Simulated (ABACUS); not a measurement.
# Band-structure run, with input and output: PbHNO₄ (part 1 of 2)

The run: band-structure run of PbHNO₄ (P1, 7 atoms in the cell). Method and program: Kohn-Sham DFT of a periodic cell, revTPSS, SG15 ONCV 1.2 PBE, no spin polarisation (ABACUS 3.10.1).

The structure was built on a prototype by a generator; it need not be a known phase. It belongs to a series of runs on one base structure; here: bands on the converged density.

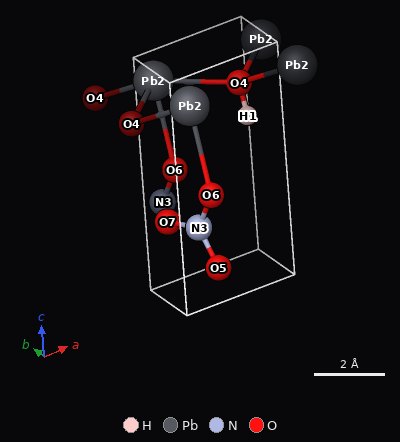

Fig. 1: The structure as given in the input (ball-and-stick view of the cell of the calculation, seen slightly off an axis; neighbours outside the cell are drawn fainter; atoms are numbered from 1 in the order of the input). An atom can appear more than once, as a periodic image.

Input file:
```
INPUT_PARAMETERS
suffix              HPbNO4
calculation         nscf
basis_type          pw
pseudo_dir          ./
symmetry            -1
dft_functional      MGGA_X_REVTPSS+MGGA_C_REVTPSS
ecutwfc             97.0
pseudo_rcut         7
nspin               1
nbands              33
ks_solver           dav
smearing_method     fd
smearing_sigma      0.00367493
scf_thr             1e-08
scf_nmax            100
mixing_type         broyden
mixing_beta         0.7
mixing_tau          1
init_chg            file
pw_diag_thr         1e-07
out_band            1
kpar                4
```

File STRU:
```
ATOMIC_SPECIES
H 1.0080 H_ONCV_PBE-1.2.upf
Pb 207.2000 Pb_ONCV_PBE-1.2.upf
N 14.0070 N_ONCV_PBE-1.2.upf
O 15.9990 O_ONCV_PBE-1.2.upf

LATTICE_CONSTANT
1.8897261246

LATTICE_VECTORS
4.1992300000 0.1111700000 0.1681700000
1.9160000000 3.8913200000 0.1256800000
1.7608500000 1.2525900000 6.3726600000

ATOMIC_POSITIONS
Direct

H
0.0
1
0.8914500000 0.6820200000 0.6279600000 1 1 1

Pb
0.0
1
0.1442600000 0.9287200000 0.8835200000 1 1 1

N
0.0
1
0.2567000000 0.2886100000 0.3017100000 1 1 1

O
0.0
4
0.8310800000 0.6505600000 0.7840500000 1 1 1
0.3869400000 0.2238000000 0.1129500000 1 1 1
0.3110400000 0.0357600000 0.4585600000 1 1 1
0.0772600000 0.6063300000 0.3227500000 1 1 1
```

File KPT:
```
K_POINTS
11
Line
0.00000000 0.00000000 0.50000000 6 // X
0.00000000 0.00000000 0.00000000 6 // G
0.50000000 0.00000000 0.00000000 1 // Y
0.50000000 0.00000000 0.50000000 6 // L
0.00000000 0.00000000 0.00000000 6 // G
0.00000000 0.50000000 0.00000000 1 // Z
0.00000000 0.50000000 0.50000000 6 // N
0.00000000 0.00000000 0.00000000 6 // G
0.50000000 0.50000000 0.00000000 1 // M
0.50000000 0.50000000 0.50000000 6 // R
0.00000000 0.00000000 0.00000000 1 // G
```

Hardware: 4 threads of Intel Xeon @ 2.50GHz (Skylake/Cascade Lake), 16 GiB of memory available, shared host.

Launched with:
```bash
OMP_NUM_THREADS=1 mpirun -np 4 abacus > log
```

The program's output:
```
ABACUS v3.10.1

               Atomic-orbital Based Ab-initio Computation at UStc

 ------------------------------------------------------------------------------------

 READING GENERAL INFORMATION
                           global_out_dir = OUT.HPbNO4/
                           global_in_card = INPUT
                               pseudo_dir = ./
                              orbital_dir =
                                    DSIZE = 4
                                    GSIZE = 1

 READING UNITCELL INFORMATION
                                    ntype = 4
                  lattice constant (Bohr) = 1.88973
              lattice constant (Angstrom) = 1

 READING ATOM TYPE 1
                               atom label = H
                      L=0, number of zeta = 1
                      L=1, number of zeta = 1
                      L=2, number of zeta = 1
             number of atom for this type = 1

 READING ATOM TYPE 2
                               atom label = Pb
                      L=0, number of zeta = 1
                      L=1, number of zeta = 1
                      L=2, number of zeta = 1
             number of atom for this type = 1

 READING ATOM TYPE 3
                               atom label = N
                      L=0, number of zeta = 1
                      L=1, number of zeta = 1
                      L=2, number of zeta = 1
             number of atom for this type = 1

 READING ATOM TYPE 4
                               atom label = O
                      L=0, number of zeta = 1
                      L=1, number of zeta = 1
                      L=2, number of zeta = 1
             number of atom for this type = 4

                        TOTAL ATOM NUMBER = 7
DIRECT COORDINATES
    atom                   x                   y                   z     mag                  vx                  vy                  vz
taud_H1            0.8914500000        0.6820200000        0.6279600000  0.0000        0.0000000000        0.0000000000        0.0000000000
taud_Pb1            0.1442600000        0.9287200000        0.8835200000  0.0000        0.0000000000        0.0000000000        0.0000000000
taud_N1            0.2567000000        0.2886100000        0.3017100000  0.0000        0.0000000000        0.0000000000        0.0000000000
taud_O1            0.8310800000        0.6505600000        0.7840500000  0.0000        0.0000000000        0.0000000000        0.0000000000
taud_O2            0.3869400000        0.2238000000        0.1129500000  0.0000        0.0000000000        0.0000000000        0.0000000000
taud_O3            0.3110400000        0.0357600000        0.4585600000  0.0000        0.0000000000        0.0000000000        0.0000000000
taud_O4            0.0772600000        0.6063300000        0.3227500000  0.0000        0.0000000000        0.0000000000        0.0000000000

                          Volume (Bohr^3) = 684.215
                             Volume (A^3) = 101.39

 Lattice vectors: (Cartesian coordinate: in unit of a_0)
             +4.19923            +0.11117            +0.16817
               +1.916            +3.89132            +0.12568
             +1.76085            +1.25259            +6.37266
 Reciprocal vectors: (Cartesian coordinate: in unit of 2 pi/a_0)
            +0.243028           -0.118243          -0.0439102
          -0.00490975           +0.261013          -0.0499472
           -0.0063165         -0.00202727           +0.159064
 The esolver type has been set to : ksdft_pw

                PAO radial cut off (Bohr) = 7

 Read in pseudopotential file is H_ONCV_PBE-1.2.upf
                     pseudopotential type = NC
          exchange-correlation functional = PBE
                 nonlocal core correction = 0
                        valence electrons = 1
                                     lmax = 0
                           number of zeta = 0
                     number of projectors = 2
                           L of projector = 0
                           L of projector = 0
 XC functional updated to : MGGA_X_REVTPSS+MGGA_C_REVTPSS
          exchange-correlation functional = MGGA_X_REVTPSS+MGGA_C_REVTPSS
                PAO radial cut off (Bohr) = 7

 Read in pseudopotential file is Pb_ONCV_PBE-1.2.upf
                     pseudopotential type = NC
          exchange-correlation functional = PBE
                 nonlocal core correction = 0
                        valence electrons = 14
                                     lmax = 3
                           number of zeta = 0
                     number of projectors = 8
                           L of projector = 0
                           L of projector = 0
                           L of projector = 1
                           L of projector = 1
                           L of projector = 2
                           L of projector = 2
                           L of projector = 3
                           L of projector = 3
 XC functional updated to : MGGA_X_REVTPSS+MGGA_C_REVTPSS
          exchange-correlation functional = MGGA_X_REVTPSS+MGGA_C_REVTPSS
                PAO radial cut off (Bohr) = 7

 Read in pseudopotential file is N_ONCV_PBE-1.2.upf
                     pseudopotential type = NC
          exchange-correlation functional = PBE
                 nonlocal core correction = 0
                        valence electrons = 5
                                     lmax = 1
                           number of zeta = 0
                     number of projectors = 4
                           L of projector = 0
                           L of projector = 0
                           L of projector = 1
                           L of projector = 1
 XC functional updated to : MGGA_X_REVTPSS+MGGA_C_REVTPSS
          exchange-correlation functional = MGGA_X_REVTPSS+MGGA_C_REVTPSS
                PAO radial cut off (Bohr) = 7

 Read in pseudopotential file is O_ONCV_PBE-1.2.upf
                     pseudopotential type = NC
          exchange-correlation functional = PBE
                 nonlocal core correction = 0
                        valence electrons = 6
                                     lmax = 1
                           number of zeta = 0
                     number of projectors = 4
                           L of projector = 0
                           L of projector = 0
                           L of projector = 1
                           L of projector = 1
 XC functional updated to : MGGA_X_REVTPSS+MGGA_C_REVTPSS
          exchange-correlation functional = MGGA_X_REVTPSS+MGGA_C_REVTPSS
     initial pseudo atomic orbital number = 0

 SETUP THE ELECTRONS NUMBER
             electron number of element H = 1
       total electron number of element H = 1
            electron number of element Pb = 14
      total electron number of element Pb = 14
             electron number of element N = 5
       total electron number of element N = 5
             electron number of element O = 6
       total electron number of element O = 24
            AUTOSET number of electrons:  = 44
                           occupied bands = 22
                                   NBANDS = 33
                                   NLOCAL = 63

%%%%%%%%%%%%%%%%%%%%%%%%%%%%%%%%%%%%%%%%%%%%%%%%%%%%%%%%%%%%%%%%%%%%%%%%%%%%%%%%%%%%%%%%%%%%%%%%%%%%%%%%%%
 Warning: the number of valence electrons in pseudopotential > 4 for Pb: [Xe] 4f14 5d10 6s2 6p2
 Pseudopotentials with additional electrons can yield (more) accurate outcomes, but may be less efficient.
 If you're confident that your chosen pseudopotential is appropriate, you can safely ignore this warning.
%%%%%%%%%%%%%%%%%%%%%%%%%%%%%%%%%%%%%%%%%%%%%%%%%%%%%%%%%%%%%%%%%%%%%%%%%%%%%%%%%%%%%%%%%%%%%%%%%%%%%%%%%%

 SETUP THE PLANE WAVE BASIS
 energy cutoff for charge/potential (unit:Ry) = 388
            fft grid for charge/potential = [ 50, 54, 80 ]
                        fft grid division = [ 1, 1, 1 ]
        big fft grid for charge/potential = [ 50, 54, 80 ]
                                     nbxx = 216000
                                     nrxx = 216000

 SETUP PLANE WAVES FOR CHARGE/POTENTIAL
                    number of plane waves = 88279
                         number of sticks = 1779

 PARALLEL PW FOR CHARGE/POTENTIAL
     PROC   COLUMNS(POT)             PW
        1           1779          88279
 --------------- sum -------------------
        1           1779          88279
                            number of |g| = 44132
                                  max |g| = 35.0966
                                  min |g| = 0

----------- Double Check Mixing Parameters Begin ------------
mixing_type: broyden
mixing_beta: 0.7
mixing_gg0: 1
mixing_gg0_min: 0.1
mixing_ndim: 8
----------- Double Check Mixing Parameters End ------------

 SETUP K-POINTS
                                    nspin = 1
                                   nkstot = 46
K-POINTS DIRECT COORDINATES
 KPOINTS    DIRECT_X    DIRECT_Y    DIRECT_Z  WEIGHT
       1  0.00000000  0.00000000  0.50000000  1.0000
       2  0.00000000  0.00000000  0.41666667  1.0000
       3  0.00000000  0.00000000  0.33333333  1.0000
       4  0.00000000  0.00000000  0.25000000  1.0000
       5  0.00000000  0.00000000  0.16666667  1.0000
       6  0.00000000  0.00000000  0.08333333  1.0000
       7  0.00000000  0.00000000  0.00000000  1.0000
       8  0.08333333  0.00000000  0.00000000  1.0000
       9  0.16666667  0.00000000  0.00000000  1.0000
      10  0.25000000  0.00000000  0.00000000  1.0000
      11  0.33333333  0.00000000  0.00000000  1.0000
      12  0.41666667  0.00000000  0.00000000  1.0000
      13  0.50000000  0.00000000  0.00000000  1.0000
      14  0.50000000  0.00000000  0.50000000  1.0000
      15  0.41666667  0.00000000  0.41666667  1.0000
      16  0.33333333  0.00000000  0.33333333  1.0000
      17  0.25000000  0.00000000  0.25000000  1.0000
      18  0.16666667  0.00000000  0.16666667  1.0000
      19  0.08333333  0.00000000  0.08333333  1.0000
      20  0.00000000  0.00000000  0.00000000  1.0000
      21  0.00000000  0.08333333  0.00000000  1.0000
      22  0.00000000  0.16666667  0.00000000  1.0000
      23  0.00000000  0.25000000  0.00000000  1.0000
      24  0.00000000  0.33333333  0.00000000  1.0000
      25  0.00000000  0.41666667  0.00000000  1.0000
      26  0.00000000  0.50000000  0.00000000  1.0000
      27  0.00000000  0.50000000  0.50000000  1.0000
      28  0.00000000  0.41666667  0.41666667  1.0000
      29  0.00000000  0.33333333  0.33333333  1.0000
      30  0.00000000  0.25000000  0.25000000  1.0000
[... 16 further k points ...]

           k-point number in this process = 12
       minimum distributed K point number = 11

[... K-POINTS CARTESIAN COORDINATES: 12 rows ...]

[... K-POINTS DIRECT COORDINATES: 12 rows ...]

 SETUP PLANE WAVES FOR WAVE FUNCTIONS
     energy cutoff for wavefunc (unit:Ry) = 97
              fft grid for wave functions = [ 50, 54, 80 ]
                    number of plane waves = 12371
                         number of sticks = 479

 PARALLEL PW FOR WAVE FUNCTIONS
     PROC   COLUMNS(POT)             PW
        1            479          12371
 --------------- sum -------------------
        1            479          12371

 SETUP NONLOCAL PSEUDOPOTENTIALS IN PLANE WAVE BASIS
 H non-local projectors:
 projector 1 L=0
 projector 2 L=0
 Pb non-local projectors:
 projector 1 L=0
 projector 2 L=0
 projector 3 L=1
 projector 4 L=1
 projector 5 L=2
 projector 6 L=2
 projector 7 L=3
 projector 8 L=3
 N non-local projectors:
 projector 1 L=0
 projector 2 L=0
 projector 3 L=1
 projector 4 L=1
 O non-local projectors:
 projector 1 L=0
 projector 2 L=0
 projector 3 L=1
 projector 4 L=1
      TOTAL NUMBER OF NONLOCAL PROJECTORS = 74

 Init Non-Local PseudoPotential table :
 Init Non-Local-Pseudopotential done.

                                     npwx = 11046

 -------------------------------------------
 NONSELF-CONSISTENT
```
